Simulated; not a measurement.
# Lattice dynamics of TePtSe monolayer, Janus, part 3 of 3

Task: relax TePtSe monolayer, Janus, then find its harmonic phonons.

DFT PBEsol, scalar-relativistic, plane waves, PAW.

So far. Step 4 (Tight relaxation): The largest force component left is 0.19 meV/Å, within the tolerances set. Step 5 (Modes at Γ): Before it was imposed, the acoustic sum rule was missed by 6.2e-5 eV/Å² and the charge sum rule by 0.0013 e. Small misses are needed for a sound result but don't prove that mesh and cutoff are converged. The lowest optical mode is real, 152 cm⁻¹.

## 6. Response at finite wavevector (continued)

The phonon density of states has structure finer than the step of the table below, so its rows give means over 10 cm⁻¹, whole bins alone (the curve runs from -11 to 209 cm⁻¹). Peaks (cm⁻¹: height): 63.0: 0.0642, 155.0: 0.200, 177.0: 0.252, 193.0: 0.279, 201.0: 0.195.

Tetrahedra on a 21×21×1 mesh, mean over bins of 2 cm-1. Interpolated from a 3×3×1 q mesh. Phonon density of states against wavenumber; means over each step:

```csv
wavenumber (cm⁻¹),phonon density of states (1/cm⁻¹/cell)
0,0.00381
10,0.00631
20,0.0119
30,0.0160
40,0.0202
50,0.0257
60,0.0418
70,0.0278
80,0.0231
90,0.0267
100,0.0238
110,0.0269
120,0.0350
130,0.00117
140,0.00194
150,0.0631
160,0.120
170,0.0314
180,0.0924
190,0.156
200,0.121
```

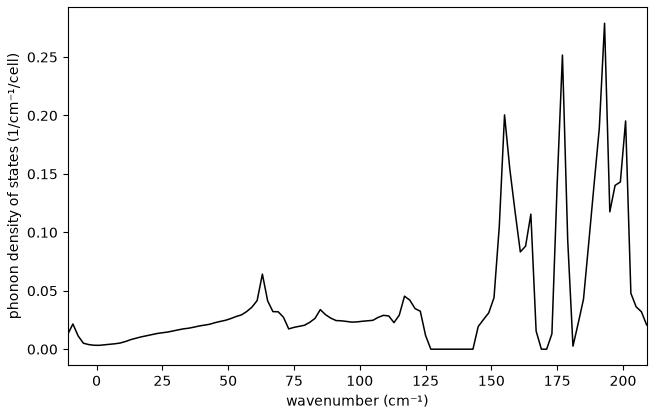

Phonon density of states against wavenumber.

The partial phonon density of states has structure finer than the step of the table below, so its rows give means over 20 cm⁻¹, whole bins alone (the curve runs from -21.5 to 226 cm⁻¹). Peaks (cm⁻¹: height): Pt 68.7: 0.0221, 157.3: 0.0153, 176.0: 0.0223, 193.1: 0.105; Se 155.8: 0.0882, 177.5: 0.0585, 199.3: 0.0674; Te 68.7: 0.0170, 118.4: 0.0261, 155.8: 0.0524, 176.0: 0.0740, 191.5: 0.0444.

Phonopy on the run's constants, 17x17x1 mesh, Gaussian sigma 2.0 cm-1. Interpolated from a 3×3×1 q mesh. The partial phonon density of states by wavenumber; means over each step; values in 1/cm⁻¹/cell:

```csv
wavenumber (cm⁻¹),Pt,Se,Te
0,0.00246,0.00107,0.00169
20,0.00531,0.00231,0.00376
40,0.00942,0.00402,0.00693
60,0.0173,0.00662,0.0128
80,0.0107,0.00364,0.00921
100,0.00994,0.00319,0.0118
120,0.00710,0.00139,0.0164
140,4.1e-4,0.00532,0.00355
160,0.00861,0.0484,0.0339
180,0.0232,0.0274,0.0321
200,0.0537,0.0456,0.0169
```

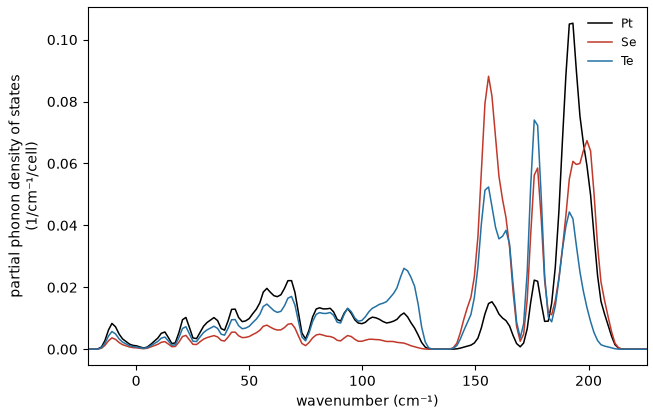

Partial phonon density of states, plotted against wavenumber.

Symmetry leaves 3 wavevectors to solve. The lowest mode among them, the acoustic zeros apart, lies at q = (0, 0.333, 0) and is real, 47.0 cm⁻¹. Between them the interpolated path dips to 11i cm⁻¹.

## 7. Another isotope, element Se, natural mass 78.971 amu

An isotope changes the mass and not the force constants, so no new electronic calculation is needed; the shifts show which modes move this element.

The same force constants with the mass of Se changed from 78.971 to 81.917 u (phonopy, no LO-TO term). Both lists are sorted by frequency; levels can cross, so a row need not hold one and the same mode. Modes under 3 cm⁻¹ are left out. Isotope shifts, by row:

```csv
q,rank,natural mass (cm⁻¹),changed mass (cm⁻¹)
0 0 0,4,151.6,150.3
0 0 0,5,151.6,150.3
0 0 0,6,173.5,172.6
0 0 0,7,198.6,197.4
0 0 0,8,198.6,197.4
0 0 0,9,209.5,207.5
0 0.3333 0,1,47.03,46.86
0 0.3333 0,2,67.01,66.79
0 0.3333 0,3,103.5,103.1
0 0.3333 0,4,151.6,150.1
0 0.3333 0,5,164.8,163.5
0 0.3333 0,6,179.9,178.3
0 0.3333 0,7,190.3,189.6
0 0.3333 0,8,192.7,191.7
0 0.3333 0,9,201.2,199.2
0.3333 0.3333 0,1,64.68,64.47
0.3333 0.3333 0,2,111.4,111.3
0.3333 0.3333 0,3,117.9,117.8
0.3333 0.3333 0,4,157.2,154.9
0.3333 0.3333 0,5,157.5,155.9
0.3333 0.3333 0,6,179.1,177.8
0.3333 0.3333 0,7,181.3,180
0.3333 0.3333 0,8,189.7,189.2
0.3333 0.3333 0,9,194.3,192.8
```

A mode of this element alone would shift by -1.81 %. The highest zone-centre frequency without the field goes from 209.5 to 207.5 cm⁻¹ (-1.0 %). The product of the frequency ratios over all optical modes at Γ is 0.957; the product rule, (m/m′)^(3k/2) (M′/M)^(3/2) with k = 1 such atoms and M the mass of the cell, gives 0.957.

## 8. Isotope substitution, element Te, natural mass 127.6 amu

The same for Te, from 127.60 to 129.91 u.

The same force constants with the mass of Te changed from 127.600 to 129.906 u (phonopy, no LO-TO term). Both lists are sorted by frequency; levels can cross, so a row need not hold one and the same mode. Modes under 3 cm⁻¹ are left out. Isotope shifts, by row:

```csv
q,rank,natural mass (cm⁻¹),changed mass (cm⁻¹)
0 0 0,4,151.6,150.9
0 0 0,5,151.6,150.9
0 0 0,6,173.5,172.5
0 0 0,7,198.6,198.3
0 0 0,8,198.6,198.3
0 0 0,9,209.5,209.4
0 0.3333 0,1,47.03,46.89
0 0.3333 0,2,67.01,66.78
0 0.3333 0,3,103.5,103
0 0.3333 0,4,151.6,151
0 0.3333 0,5,164.8,164.2
0 0.3333 0,6,179.9,179.1
0 0.3333 0,7,190.3,190
0 0.3333 0,8,192.7,192.3
0 0.3333 0,9,201.2,201.1
0.3333 0.3333 0,1,64.68,64.49
0.3333 0.3333 0,2,111.4,110.7
0.3333 0.3333 0,3,117.9,117.3
0.3333 0.3333 0,4,157.2,156.9
0.3333 0.3333 0,5,157.5,157.2
0.3333 0.3333 0,6,179.1,178.2
0.3333 0.3333 0,7,181.3,181.2
0.3333 0.3333 0,8,189.7,189.3
0.3333 0.3333 0,9,194.3,194.2
```

A mode of this element alone would shift by -0.89 %. The highest zone-centre frequency without the field goes from 209.5 to 209.4 cm⁻¹ (-0.0 %). The product of the frequency ratios over all optical modes at Γ is 0.982; the product rule, (m/m′)^(3k/2) (M′/M)^(3/2) with k = 1 such atoms and M the mass of the cell, gives 0.982.

## 9. What came out

```
space group after relaxation (within 0.01 Å)            : P3m1
area per atom                                           : 4.26 Å²
gap on the k-mesh                                       : 1.02 eV
highest optical mode at the zone centre (no LO-TO term) : 209 cm⁻¹
lowest optical zone-centre mode                         : 152 cm⁻¹
largest Born charge (third of the trace)                : 1.19 e
lowest mode on the q mesh (acoustic modes at Γ apart)   : 47.0 cm⁻¹
highest frequency on the path or at a solved wavevector : 210 cm⁻¹
imaginary modes on the 3×3×1 q mesh                     : none
```

No mode is imaginary at the 3 irreducible wavevectors solved, but between them the interpolated path dips to 10.7i cm⁻¹, so stability is not settled. Without the field, the optical modes at Γ span 152 to 209 cm⁻¹. The strongest infrared line is at 199 cm⁻¹. Averaged over orientations, the strongest Raman line at 532 nm and 300 K is at 152 cm⁻¹. The tensors are the static, non-resonant ones, while 532 nm light (2.33 eV) lies above the computed gap. In a sheet or slab the interpolated bending branch near Γ is rough, since the rotational sum rule isn't imposed. Dielectric tensors refer to the cell with its vacuum. The program warns that the interpolation holds no quadrupole term, so branches close to Γ can be off in this crystal. Spin-orbit coupling is left out, which can matter for the heavy elements here. The starting cell was built on a prototype and not taken from a measurement. These are harmonic frequencies at zero temperature: anharmonic shifts, linewidths and thermal expansion are left out.

Measured cost of this study's runs, whether or not they are used above (PBEsol, TePtSe, 3 atoms, cutoff 420 eV), all on 8 threads of Arm Neoverse V1, shared host:

| run | k-mesh | q-mesh | runs | wall time |
| --- | --- | --- | --- | --- |
| SCF | 6×6×1 | – | 1 | 1.5 s |
| cell relaxation | 6×6×1 | – | 1 | 9.8 s |
| cell relaxation | 9×9×1 | – | 2 | 13 to 15 s each |
| DFPT phonons and Raman tensors | 9×9×1 | – | 1 | 14 min |
| DFPT phonons | 9×9×1 | 3×3×1 | 1 | 2.8 min |

[Logs are printed without paths, hosts, clocks, repeated set-up lines and the standing remarks that a program may print on its own settings, such as how far it seeks lower states.]

[Hosts, paths, dates, database ids (printed as entryN), source tags and the programs' standing remarks are cut or masked in the printed files.]
